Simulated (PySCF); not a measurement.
# CH2B2F4O: core binding energies at several levels of theory, part 4 of 4

PySCF 2.14.0. Atoms count from 0. Earlier steps stand in the parts before.

### 9 X-ray photoelectron lines: SCAN, X2C

The job: settings as JSON, then the geometry in Å.

```
{"job": {"kind": "xps", "basis": "def2-TZVP"}, "charge": 0, "multiplicity": 1}
F     -0.346795    -1.442488     0.068183
C     -1.399521    -0.576635    -0.069126
O     -0.973806     0.728965    -0.139982
B      0.320153     1.131680    -0.078755
F      0.497956     2.441262    -0.192564
B      1.618894     0.031263     0.135068
F      2.052400    -0.306616     1.337278
F      2.269184    -0.491874    -0.890106
H     -2.056241    -0.699378     0.806991
H     -1.931677    -0.836943    -0.998042
```

With the program's defaults for keys left out, this is: delta-SCF UKS SCAN, def2-TZVP on the ionised atom, pcseg-1 elsewhere, spin-free X2C.

What it wrote:

```text
ground state, core basis on atom 0 (F), 139 functions
  cycle   1  E = -563.88690176  |g| = 9.48e-01
  cycle   2  E = -563.58922372  |g| = 1.66e+00
  cycle   3  E = -564.02620355  |g| = 6.93e-02
  cycle   4  E = -564.02696495  |g| = 4.59e-02
  cycle   5  E = -564.02728582  |g| = 1.27e-02
  cycle   6  E = -564.02731220  |g| = 4.05e-03
  cycle   7  E = -564.02731392  |g| = 2.02e-03
  cycle   8  E = -564.02731460  |g| = 5.38e-04
  cycle   9  E = -564.02731486  |g| = 1.40e-04
  E(ground) = -564.01916262 Eh
hole in F 1s of atom 0
  cycle   1  E = -537.63486567  |g| = 2.46e+00
  cycle   2  E = -537.29552606  |g| = 2.04e+00
  cycle   3  E = -538.30642538  |g| = 7.02e-01
  cycle   4  E = -538.42996120  |g| = 4.21e-01
  cycle   5  E = -538.49260687  |g| = 9.22e-02
  cycle   6  E = -538.49520992  |g| = 4.70e-02
  cycle   7  E = -538.49594399  |g| = 1.28e-02
  cycle   8  E = -538.49600079  |g| = 2.36e-03
  cycle   9  E = -538.49600282  |g| = 4.86e-04
  E(ion) = -538.49567753 Eh   <S^2> = 0.7564   hole on atom = 1.000   binding energy = 694.529 eV
ground state, core basis on atom 1 (C), 139 functions
  cycle   1  E = -563.99309334  |g| = 8.23e-02
  cycle   2  E = -563.99110354  |g| = 1.39e-01
  cycle   3  E = -563.99407058  |g| = 9.57e-03
  cycle   4  E = -563.99408405  |g| = 4.53e-03
  cycle   5  E = -563.99409092  |g| = 9.46e-04
  cycle   6  E = -563.99408773  |g| = 3.79e-04
  E(ground) = -563.98396589 Eh
hole in C 1s of atom 1
  cycle   1  E = -552.58778367  |g| = 1.46e+00
  cycle   2  E = -549.31267359  |g| = 2.66e+00
  cycle   3  E = -552.76949428  |g| = 9.23e-01
  cycle   4  E = -553.02165358  |g| = 4.86e-01
  cycle   5  E = -553.10025451  |g| = 1.37e-01
  cycle   6  E = -553.10599269  |g| = 5.13e-02
  cycle   7  E = -553.10665412  |g| = 2.63e-02
  cycle   8  E = -553.10691253  |g| = 4.56e-03
  cycle   9  E = -553.10692696  |g| = 2.40e-03
  cycle  10  E = -553.10693108  |g| = 1.63e-03
  cycle  11  E = -553.10693169  |g| = 5.11e-04
  cycle  12  E = -553.10693237  |g| = 1.41e-04
  E(ion) = -553.09795913 Eh   <S^2> = 0.7712   hole on atom = 1.000   binding energy = 296.223 eV
ground state, core basis on atom 2 (O), 139 functions
  cycle   1  E = -564.01558854  |g| = 5.52e-02
  cycle   2  E = -564.01411087  |g| = 1.06e-01
  cycle   3  E = -564.01611026  |g| = 9.71e-03
  cycle   4  E = -564.01612532  |g| = 3.47e-03
  cycle   5  E = -564.01612671  |g| = 9.92e-04
  cycle   6  E = -564.01612560  |g| = 2.20e-04
  E(ground) = -564.00308940 Eh
hole in O 1s of atom 2
  cycle   1  E = -543.35593970  |g| = 2.14e+00
  cycle   2  E = -542.80089341  |g| = 2.07e+00
  cycle   3  E = -543.99180237  |g| = 6.72e-01
  cycle   4  E = -544.08497280  |g| = 4.25e-01
  cycle   5  E = -544.14079217  |g| = 6.07e-02
  cycle   6  E = -544.14172952  |g| = 3.22e-02
  cycle   7  E = -544.14205692  |g| = 6.26e-03
  cycle   8  E = -544.14207118  |g| = 2.04e-03
  cycle   9  E = -544.14207312  |g| = 8.85e-04
  cycle  10  E = -544.14207340  |g| = 4.73e-04
  E(ion) = -544.13193097 Eh   <S^2> = 0.7612   hole on atom = 1.000   binding energy = 540.722 eV
ground state, core basis on atom 3 (B), 139 functions
  cycle   1  E = -563.99175205  |g| = 9.48e-02
  cycle   2  E = -563.98767171  |g| = 1.75e-01
  cycle   3  E = -563.99332672  |g| = 1.43e-02
  cycle   4  E = -563.99335976  |g| = 5.03e-03
  cycle   5  E = -563.99336320  |g| = 1.21e-03
  cycle   6  E = -563.99336425  |g| = 3.25e-04
  E(ground) = -563.98403243 Eh
hole in B 1s of atom 3
  cycle   1  E = -556.30635462  |g| = 1.14e+00
  cycle   2  E = -554.70977950  |g| = 1.83e+00
  cycle   3  E = -556.50038071  |g| = 6.11e-01
  cycle   4  E = -556.65028971  |g| = 2.42e-01
  cycle   5  E = -556.66824251  |g| = 1.35e-01
  cycle   6  E = -556.67386733  |g| = 4.09e-02
  cycle   7  E = -556.67453212  |g| = 1.54e-02
  cycle   8  E = -556.67460964  |g| = 1.06e-02
  cycle   9  E = -556.67467356  |g| = 4.97e-03
  cycle  10  E = -556.67469734  |g| = 2.44e-03
  cycle  11  E = -556.67470746  |g| = 7.80e-04
  cycle  12  E = -556.67470871  |g| = 2.01e-04
  E(ion) = -556.66775101 Eh   <S^2> = 0.7843   hole on atom = 1.000   binding energy = 199.086 eV
ground state, core basis on atom 4 (F), 139 functions
  cycle   1  E = -564.02678626  |g| = 6.68e-02
  cycle   2  E = -564.02552251  |g| = 1.11e-01
  cycle   3  E = -564.02723172  |g| = 1.27e-02
  cycle   4  E = -564.02725204  |g| = 6.33e-03
  cycle   5  E = -564.02726029  |g| = 7.91e-04
  cycle   6  E = -564.02726049  |g| = 2.30e-04
  E(ground) = -564.01972930 Eh
hole in F 1s of atom 4
  cycle   1  E = -537.66098795  |g| = 2.46e+00
  cycle   2  E = -537.64021406  |g| = 1.84e+00
  cycle   3  E = -538.42551657  |g| = 4.83e-01
  cycle   4  E = -538.42637523  |g| = 4.70e-01
  cycle   5  E = -538.51285953  |g| = 6.18e-02
  cycle   6  E = -538.51391081  |g| = 3.29e-02
  cycle   7  E = -538.51424884  |g| = 7.46e-03
  cycle   8  E = -538.51426987  |g| = 2.39e-03
  cycle   9  E = -538.51427065  |g| = 7.82e-04
  cycle  10  E = -538.51427132  |g| = 1.61e-04
  E(ion) = -538.51394160 Eh   <S^2> = 0.7558   hole on atom = 1.000   binding energy = 694.048 eV
ground state, core basis on atom 5 (B), 139 functions
  cycle   1  E = -563.99172471  |g| = 1.16e-01
  cycle   2  E = -563.98716724  |g| = 2.04e-01
  cycle   3  E = -563.99374932  |g| = 1.15e-02
  cycle   4  E = -563.99376845  |g| = 6.13e-03
  cycle   5  E = -563.99377476  |g| = 1.37e-03
  cycle   6  E = -563.99377665  |g| = 3.80e-04
  E(ground) = -563.98500871 Eh
hole in B 1s of atom 5
  cycle   1  E = -556.28918654  |g| = 1.14e+00
  cycle   2  E = -554.55657991  |g| = 1.77e+00
  cycle   3  E = -556.43749663  |g| = 6.40e-01
  cycle   4  E = -556.60292108  |g| = 2.95e-01
  cycle   5  E = -556.63452986  |g| = 1.41e-01
  cycle   6  E = -556.64124592  |g| = 6.11e-02
  cycle   7  E = -556.64238753  |g| = 1.89e-02
  cycle   8  E = -556.64250309  |g| = 6.53e-03
  cycle   9  E = -556.64251910  |g| = 2.57e-03
  cycle  10  E = -556.64252147  |g| = 1.26e-03
  cycle  11  E = -556.64252326  |g| = 6.87e-04
  cycle  12  E = -556.64252233  |g| = 4.87e-04
  E(ion) = -556.63724576 Eh   <S^2> = 0.7636   hole on atom = 1.000   binding energy = 199.943 eV
ground state, core basis on atom 6 (F), 139 functions
  cycle   1  E = -564.02708555  |g| = 7.05e-02
  cycle   2  E = -564.02562999  |g| = 1.20e-01
  cycle   3  E = -564.02760778  |g| = 1.13e-02
  cycle   4  E = -564.02762658  |g| = 4.07e-03
  cycle   5  E = -564.02762733  |g| = 6.76e-04
  cycle   6  E = -564.02762628  |g| = 8.34e-05
  E(ground) = -564.02007019 Eh
hole in F 1s of atom 6
  cycle   1  E = -537.65672592  |g| = 2.46e+00
  cycle   2  E = -537.65990457  |g| = 1.84e+00
  cycle   3  E = -538.42821537  |g| = 4.91e-01
  cycle   4  E = -538.44706504  |g| = 4.23e-01
  cycle   5  E = -538.50498486  |g| = 4.01e-02
  cycle   6  E = -538.50543018  |g| = 2.03e-02
  cycle   7  E = -538.50554649  |g| = 7.13e-03
  cycle   8  E = -538.50556385  |g| = 2.39e-03
  cycle   9  E = -538.50556548  |g| = 1.50e-03
  cycle  10  E = -538.50556455  |g| = 1.62e-04
  E(ion) = -538.50544143 Eh   <S^2> = 0.7558   hole on atom = 1.000   binding energy = 694.288 eV
```

It took 43 s on 1 thread of Arm Neoverse V1, shared host; peak memory 0.52 GiB.

Binding energies by hole, beside the orbital energy of the ground state; the difference holds orbital relaxation and, for a density functional, its self-interaction error:

| hole | stands for | environment | ΔSCF (eV) | −ε (eV) | ⟨S²⟩ |
| --- | --- | --- | --- | --- | --- |
| F1s on F0 | F0 | fluorine on an sp3 carbon | 694.53 | 667.8 | 0.756 |
| C1s on C1 | C1 | sp3 CH2 bonded to F and O | 296.22 | 278.0 | 0.771 |
| O1s on O2 | O2 | oxygen bonded to C, B | 540.72 | 518.2 | 0.761 |
| B1s on B3 | B3 | boron bonded to B, F, O | 199.09 | 182.2 | 0.784 |
| F1s on F4 | F4 | fluorine bonded to B | 694.05 | 667.1 | 0.756 |
| B1s on B5 | B5 | boron bonded to B, 2 F | 199.94 | 182.7 | 0.764 |
| F1s on F6 | F6, F7 | fluorine bonded to B | 694.29 | 667.2 | 0.756 |

Each hole run stands for the others of its class of like atoms.

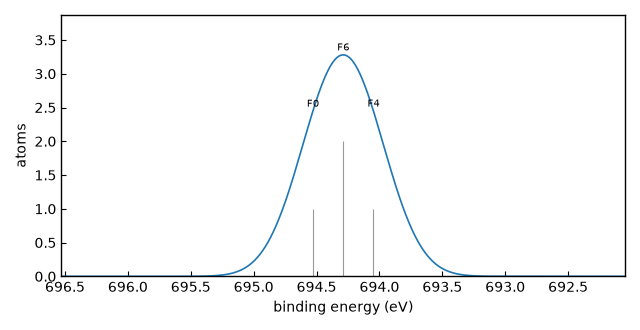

The F1s photoelectron lines, weighted by the number of atoms. Lines are broadened to a width of 0.60 eV (Gaussian).

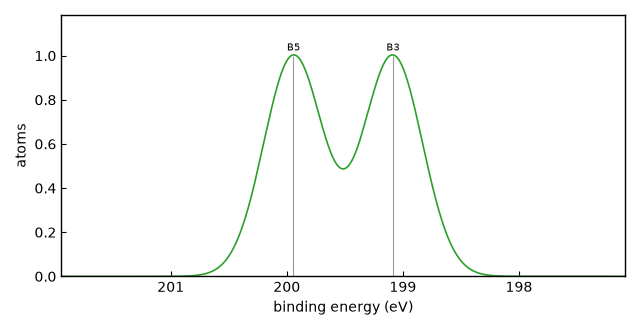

The B1s photoelectron lines, weighted by the number of atoms. Lines are broadened to a width of 0.60 eV (Gaussian).

### 10 X-ray photoelectron lines: SCAN, non-relativistic

Same as in step 9 but for these lines:

```diff
@@ -1,2 +1,2 @@
-{"job": {"kind": "xps", "basis": "def2-TZVP"}, "charge": 0, "multiplicity": 1}
+{"job": {"kind": "xps", "x2c": false}, "charge": 0, "multiplicity": 1}
 F     -0.346795    -1.442488     0.068183
```

With the program's defaults for keys left out, this is: delta-SCF UKS SCAN, pcX-2 on the ionised atom, pcseg-1 elsewhere, non-relativistic.

What it wrote:

```text
ground state, core basis on atom 0 (F), 153 functions
  cycle   1  E = -563.48244048  |g| = 9.37e-01
  cycle   2  E = -563.19579819  |g| = 1.63e+00
  cycle   3  E = -563.61723690  |g| = 6.93e-02
  cycle   4  E = -563.61791671  |g| = 4.97e-02
  cycle   5  E = -563.61829417  |g| = 1.41e-02
  cycle   6  E = -563.61832168  |g| = 4.33e-03
  cycle   7  E = -563.61832397  |g| = 2.04e-03
  cycle   8  E = -563.61832599  |g| = 5.65e-04
  cycle   9  E = -563.61832629  |g| = 1.38e-04
  E(ground) = -563.61033775 Eh
hole in F 1s of atom 0
  cycle   1  E = -537.25107132  |g| = 2.58e+00
  cycle   2  E = -536.87864890  |g| = 2.30e+00
  cycle   3  E = -537.97426929  |g| = 6.57e-01
  cycle   4  E = -538.05287420  |g| = 4.73e-01
  cycle   5  E = -538.13371487  |g| = 8.89e-02
  cycle   6  E = -538.13601530  |g| = 4.88e-02
  cycle   7  E = -538.13681019  |g| = 1.44e-02
  cycle   8  E = -538.13688191  |g| = 2.78e-03
  cycle   9  E = -538.13688251  |g| = 5.52e-04
  cycle  10  E = -538.13688382  |g| = 1.93e-04
  E(ion) = -538.13649194 Eh   <S^2> = 0.7571   hole on atom = 1.000   binding energy = 693.179 eV
ground state, core basis on atom 1 (C), 153 functions
  cycle   1  E = -563.58320078  |g| = 8.61e-02
  cycle   2  E = -563.58135760  |g| = 1.33e-01
  cycle   3  E = -563.58405831  |g| = 1.40e-02
  cycle   4  E = -563.58407544  |g| = 1.02e-02
  cycle   5  E = -563.58409308  |g| = 1.51e-03
  cycle   6  E = -563.58409383  |g| = 4.15e-04
  E(ground) = -563.57354409 Eh
hole in C 1s of atom 1
  cycle   1  E = -552.17861661  |g| = 1.49e+00
  cycle   2  E = -548.77192358  |g| = 2.87e+00
  cycle   3  E = -552.41355133  |g| = 8.79e-01
  cycle   4  E = -552.63182758  |g| = 4.89e-01
  cycle   5  E = -552.70646145  |g| = 1.33e-01
  cycle   6  E = -552.71214358  |g| = 3.90e-02
  cycle   7  E = -552.71247273  |g| = 2.46e-02
  cycle   8  E = -552.71268821  |g| = 5.50e-03
  cycle   9  E = -552.71270575  |g| = 1.67e-03
  cycle  10  E = -552.71270909  |g| = 1.12e-03
  cycle  11  E = -552.71270896  |g| = 7.34e-04
  cycle  12  E = -552.71270990  |g| = 1.86e-04
  E(ion) = -552.70362317 Eh   <S^2> = 0.7726   hole on atom = 1.000   binding energy = 295.786 eV
ground state, core basis on atom 2 (O), 153 functions
  cycle   1  E = -563.60733926  |g| = 6.81e-02
  cycle   2  E = -563.60610375  |g| = 9.77e-02
  cycle   3  E = -563.60767962  |g| = 2.29e-02
  cycle   4  E = -563.60775859  |g| = 7.47e-03
  cycle   5  E = -563.60776826  |g| = 1.43e-03
  cycle   6  E = -563.60776795  |g| = 2.79e-04
  E(ground) = -563.59436361 Eh
hole in O 1s of atom 2
  cycle   1  E = -542.96140235  |g| = 2.22e+00
  cycle   2  E = -542.36755091  |g| = 2.30e+00
  cycle   3  E = -543.65278827  |g| = 6.11e-01
  cycle   4  E = -543.70361799  |g| = 4.60e-01
  cycle   5  E = -543.76986946  |g| = 5.80e-02
  cycle   6  E = -543.77058568  |g| = 3.52e-02
  cycle   7  E = -543.77097431  |g| = 7.11e-03
  cycle   8  E = -543.77099186  |g| = 1.93e-03
  cycle   9  E = -543.77099189  |g| = 9.49e-04
  cycle  10  E = -543.77099164  |g| = 4.89e-04
  E(ion) = -543.76024029 Eh   <S^2> = 0.7617   hole on atom = 1.000   binding energy = 539.714 eV
ground state, core basis on atom 3 (B), 153 functions
  cycle   1  E = -563.57766696  |g| = 1.05e-01
  cycle   2  E = -563.57318208  |g| = 1.84e-01
  cycle   3  E = -563.57942791  |g| = 1.69e-02
  cycle   4  E = -563.57946077  |g| = 1.13e-02
  cycle   5  E = -563.57948015  |g| = 2.14e-03
  cycle   6  E = -563.57948078  |g| = 4.30e-04
  E(ground) = -563.57044789 Eh
hole in B 1s of atom 3
  cycle   1  E = -555.89263101  |g| = 1.17e+00
  cycle   2  E = -554.18880503  |g| = 1.99e+00
  cycle   3  E = -556.12057055  |g| = 5.77e-01
  cycle   4  E = -556.24954269  |g| = 2.56e-01
  cycle   5  E = -556.26685563  |g| = 1.36e-01
  cycle   6  E = -556.27251206  |g| = 4.16e-02
  cycle   7  E = -556.27310488  |g| = 2.24e-02
  cycle   8  E = -556.27326442  |g| = 1.32e-02
  cycle   9  E = -556.27335423  |g| = 5.14e-03
  cycle  10  E = -556.27337552  |g| = 2.74e-03
  cycle  11  E = -556.27338677  |g| = 8.86e-04
  cycle  12  E = -556.27338692  |g| = 1.47e-04
  E(ion) = -556.26585436 Eh   <S^2> = 0.7932   hole on atom = 1.000   binding energy = 198.768 eV
ground state, core basis on atom 4 (F), 153 functions
  cycle   1  E = -563.61805960  |g| = 7.07e-02
  cycle   2  E = -563.61733210  |g| = 8.75e-02
  cycle   3  E = -563.61827644  |g| = 2.42e-02
  cycle   4  E = -563.61834697  |g| = 6.90e-03
  cycle   5  E = -563.61835763  |g| = 1.08e-03
  cycle   6  E = -563.61835757  |g| = 3.07e-04
  E(ground) = -563.61100908 Eh
hole in F 1s of atom 4
  cycle   1  E = -537.27755374  |g| = 2.57e+00
  cycle   2  E = -537.22696462  |g| = 2.11e+00
  cycle   3  E = -538.08337007  |g| = 4.44e-01
  cycle   4  E = -538.05329465  |g| = 5.04e-01
  cycle   5  E = -538.15401392  |g| = 5.95e-02
  cycle   6  E = -538.15488909  |g| = 3.64e-02
  cycle   7  E = -538.15531129  |g| = 8.49e-03
  cycle   8  E = -538.15533661  |g| = 2.60e-03
  cycle   9  E = -538.15533857  |g| = 8.11e-04
  cycle  10  E = -538.15533949  |g| = 1.86e-04
  E(ion) = -538.15487650 Eh   <S^2> = 0.7563   hole on atom = 1.000   binding energy = 692.697 eV
ground state, core basis on atom 5 (B), 153 functions
  cycle   1  E = -563.57841362  |g| = 1.20e-01
  cycle   2  E = -563.57379856  |g| = 2.05e-01
  cycle   3  E = -563.58048550  |g| = 1.32e-02
  cycle   4  E = -563.58049568  |g| = 1.10e-02
  cycle   5  E = -563.58051813  |g| = 2.31e-03
  cycle   6  E = -563.58052298  |g| = 4.22e-04
  E(ground) = -563.57202442 Eh
hole in B 1s of atom 5
  cycle   1  E = -555.87598921  |g| = 1.16e+00
  cycle   2  E = -554.05578035  |g| = 1.94e+00
  cycle   3  E = -556.06649394  |g| = 5.93e-01
  cycle   4  E = -556.20015354  |g| = 3.17e-01
  cycle   5  E = -556.23383888  |g| = 1.39e-01
  cycle   6  E = -556.23987157  |g| = 5.71e-02
  cycle   7  E = -556.24085927  |g| = 1.84e-02
  cycle   8  E = -556.24095875  |g| = 8.04e-03
  cycle   9  E = -556.24098337  |g| = 2.90e-03
  cycle  10  E = -556.24098606  |g| = 1.43e-03
  cycle  11  E = -556.24098676  |g| = 7.43e-04
  cycle  12  E = -556.24098697  |g| = 4.90e-04
  E(ion) = -556.23515177 Eh   <S^2> = 0.7675   hole on atom = 1.000   binding energy = 199.646 eV
ground state, core basis on atom 6 (F), 153 functions
  cycle   1  E = -563.61830209  |g| = 7.20e-02
  cycle   2  E = -563.61745549  |g| = 9.31e-02
  cycle   3  E = -563.61855618  |g| = 2.33e-02
  cycle   4  E = -563.61862561  |g| = 4.93e-03
  cycle   5  E = -563.61863076  |g| = 9.11e-04
  cycle   6  E = -563.61862984  |g| = 1.48e-04
  E(ground) = -563.61128398 Eh
hole in F 1s of atom 6
  cycle   1  E = -537.27297588  |g| = 2.57e+00
  cycle   2  E = -537.24662094  |g| = 2.11e+00
  cycle   3  E = -538.08535178  |g| = 4.49e-01
  cycle   4  E = -538.07869263  |g| = 4.55e-01
  cycle   5  E = -538.14594740  |g| = 3.71e-02
  cycle   6  E = -538.14630057  |g| = 2.24e-02
  cycle   7  E = -538.14644268  |g| = 7.91e-03
  cycle   8  E = -538.14646247  |g| = 2.55e-03
  cycle   9  E = -538.14646497  |g| = 1.55e-03
  cycle  10  E = -538.14646483  |g| = 2.27e-04
  E(ion) = -538.14626085 Eh   <S^2> = 0.7564   hole on atom = 1.000   binding energy = 692.939 eV
```

It took 45 s on 1 thread of Arm Neoverse V1, shared host; peak memory 0.52 GiB.

The holes in one table. −ε is the ground-state orbital energy:

| hole | stands for | environment | ΔSCF (eV) | −ε (eV) | ⟨S²⟩ |
| --- | --- | --- | --- | --- | --- |
| F1s on F0 | F0 | fluorine on an sp3 carbon | 693.18 | 667.2 | 0.757 |
| C1s on C1 | C1 | sp3 CH2 bonded to F and O | 295.79 | 278.0 | 0.773 |
| O1s on O2 | O2 | oxygen bonded to C, B | 539.71 | 517.9 | 0.762 |
| B1s on B3 | B3 | boron bonded to B, F, O | 198.77 | 182.3 | 0.793 |
| F1s on F4 | F4 | fluorine bonded to B | 692.70 | 666.4 | 0.756 |
| B1s on B5 | B5 | boron bonded to B, 2 F | 199.65 | 182.8 | 0.768 |
| F1s on F6 | F6, F7 | fluorine bonded to B | 692.94 | 666.6 | 0.756 |

Each hole run stands for the others of its class of like atoms.

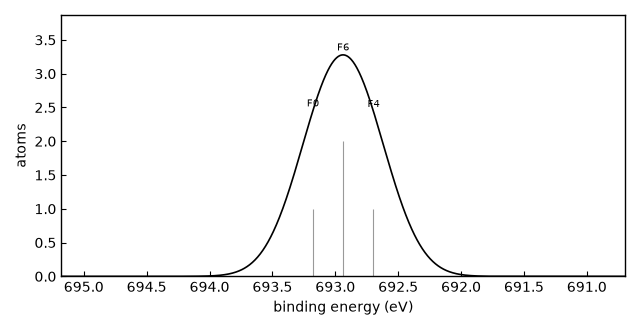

The F1s photoelectron lines, weighted by the number of atoms. Lines are broadened to a width of 0.60 eV (Gaussian).

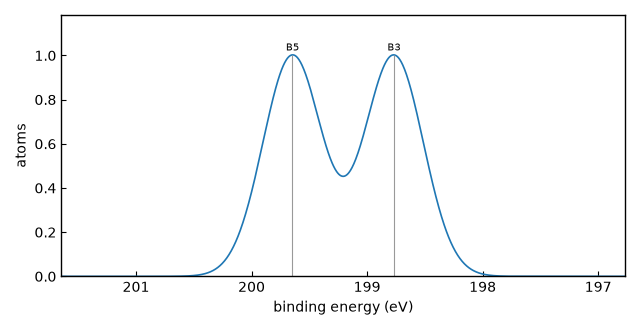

The B1s photoelectron lines, weighted by the number of atoms. Lines are broadened to a width of 0.60 eV (Gaussian).

### 11 Outcome

The summary covers parts 1 to 4.

| quantity | value |
| --- | --- |
| rotational constants (main isotopes) | 2.16, 1.84, 1.23 GHz |
| F1s binding energies, SCAN/pcX-2 | F0 693.82, F6 693.58, F4 693.34 eV |
| B1s binding energies, SCAN/pcX-2 | B5 199.68, B3 198.81 eV |
| C1s binding energies, SCAN/pcX-2 | C1 295.88 eV |
| O1s binding energies, SCAN/pcX-2 | O2 540.09 eV |
| F1s binding energies, B3LYP/pcX-2 | F0 693.49, F6 693.30, F4 693.06 eV |
| B1s binding energies, B3LYP/pcX-2 | B5 200.07, B3 199.17 eV |
| C1s binding energies, B3LYP/pcX-2 | C1 295.96 eV |
| O1s binding energies, B3LYP/pcX-2 | O2 539.86 eV |
| F1s binding energies, PBE0/pcX-2 | F0 692.92, F6 692.70, F4 692.46 eV |
| B1s binding energies, PBE0/pcX-2 | B5 199.42, B3 198.52 eV |
| C1s binding energies, PBE0/pcX-2 | C1 295.37 eV |
| O1s binding energies, PBE0/pcX-2 | O2 539.41 eV |
| F1s binding energies, PBE/pcX-2 | F0 692.58, F6 692.33, F4 692.11 eV |
| B1s binding energies, PBE/pcX-2 | B5 198.62, B3 197.76 eV |
| C1s binding energies, PBE/pcX-2 | C1 294.75 eV |
| O1s binding energies, PBE/pcX-2 | O2 539.03 eV |
| F1s binding energies, HF/pcX-2 | F0 693.09, F6 692.95, F4 692.69 eV |
| B1s binding energies, HF/pcX-2 | B5 200.50, B3 199.58 eV |
| C1s binding energies, HF/pcX-2 | C1 296.23 eV |
| O1s binding energies, HF/pcX-2 | O2 539.51 eV |
| F1s binding energies, SCAN/pcX-1 | F0 693.98, F6 693.80, F4 693.56 eV |
| B1s binding energies, SCAN/pcX-1 | B5 199.71, B3 198.84 eV |
| C1s binding energies, SCAN/pcX-1 | C1 295.89 eV |
| O1s binding energies, SCAN/pcX-1 | O2 540.21 eV |
| F1s binding energies, SCAN/def2-TZVP | F0 694.53, F6 694.29, F4 694.05 eV |
| B1s binding energies, SCAN/def2-TZVP | B5 199.94, B3 199.09 eV |
| C1s binding energies, SCAN/def2-TZVP | C1 296.22 eV |
| O1s binding energies, SCAN/def2-TZVP | O2 540.72 eV |
| F1s binding energies, SCAN/pcX-2, non-relativistic | F0 693.18, F6 692.94, F4 692.70 eV |
| B1s binding energies, SCAN/pcX-2, non-relativistic | B5 199.65, B3 198.77 eV |
| C1s binding energies, SCAN/pcX-2, non-relativistic | C1 295.79 eV |
| O1s binding energies, SCAN/pcX-2, non-relativistic | O2 539.71 eV |

Single values in the summary come from the first sound run of each kind (SCAN/pcX-2), which need not be the best level. The start of the PBE0/def2-SVP relaxation was shaken at random by about 0.01 Å, so part of the energy gained, and of the first lengths quoted, undoes that. Relaxing lowered the energy by 0.154 eV in 9 steps; the close pair that moved most is O2–B3, from 1.395 to 1.357 Å. At SCAN/pcX-2: F0 (fluorine on an sp3 carbon) binds its F1s electron 0.48 eV more tightly than F4 (fluorine bonded to B). At SCAN/pcX-2: B5 (boron bonded to B, 2 F) binds its B1s electron 0.88 eV more tightly than B3 (boron bonded to B, F, O). At B3LYP/pcX-2: B5 (boron bonded to B, 2 F) binds its B1s electron 0.90 eV more tightly than B3 (boron bonded to B, F, O). At PBE/pcX-2: The F1s levels kept as sound span 0.47 eV, from F4 (fluorine bonded to B) up to F0 (fluorine on an sp3 carbon). At HF/pcX-2: F0 (fluorine on an sp3 carbon) binds its F1s electron 0.40 eV more tightly than F4 (fluorine bonded to B). At SCAN/def2-TZVP: The F1s levels kept as sound span 0.48 eV, from F4 (fluorine bonded to B) up to F0 (fluorine on an sp3 carbon).
